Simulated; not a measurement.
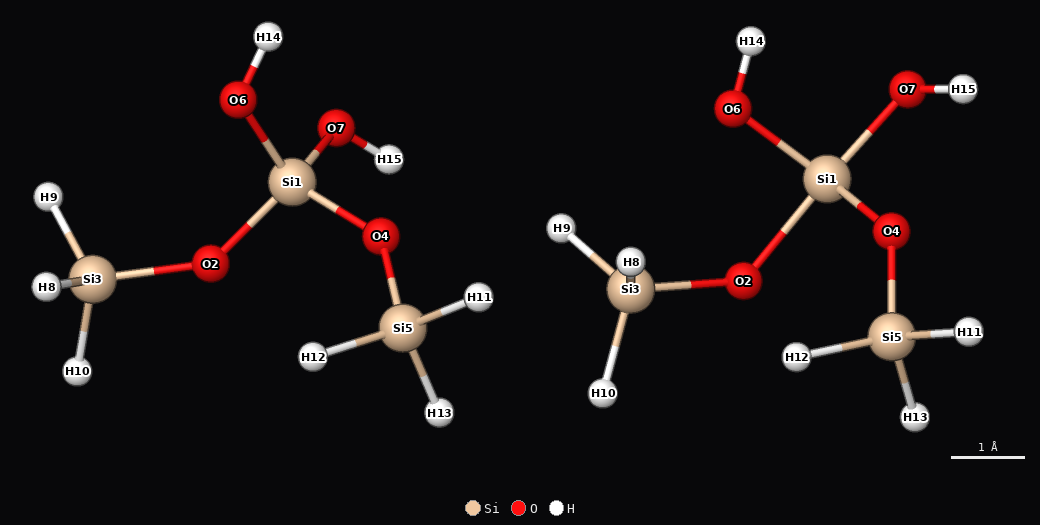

Two geometries of Si₃H₈O₄, drawn at one scale. One is the start of a relaxation, the other its converged end. Style: ball-and-stick. Shown at a tilt.

All numbers below come from RKS PBE0-D4/def2-TZVP. (force threshold 0.005 eV/Å; at most 200 steps)

> Which of the two is the end point?

The left one is the relaxed one. It is one of the separated products of a reaction. After 28 accepted moves (30 points after the start) the energy has fallen by 2.170 eV. The largest force component goes from 2.8 to 0.0019 eV/Å. The line search rejected the trial steps at points 9, 28 of the run. H15 moves most after the best rigid fit: 1.92 Å. By element the largest moves are H 1.92 Å, O 1.12 Å, Si 0.55 Å. Some distances before and after: Si1–O2 1.816 → 1.618 Å, Si1–O7 1.691 → 1.628 Å, O2–Si3 1.666 → 1.641 Å, Si1–O6 1.648 → 1.626 Å. Among the angles between lasting bonds that change: O2–Si1–O7 162.0° → 113.3°, O2–Si1–O6 88.6° → 106.6°, Si1–O2–Si3 127.2° → 142.4°. Groups turn about Si1–O7 by about 40°, Si1–O2 by about 40°, O4–Si5 by about 35°. The run took about 50 s of wall time on a shared GPU.

Hardware used: one NVIDIA H100 GPU, with 4 threads of AMD EPYC 7R13. The host and GPU were shared with other jobs. The program was a development build.
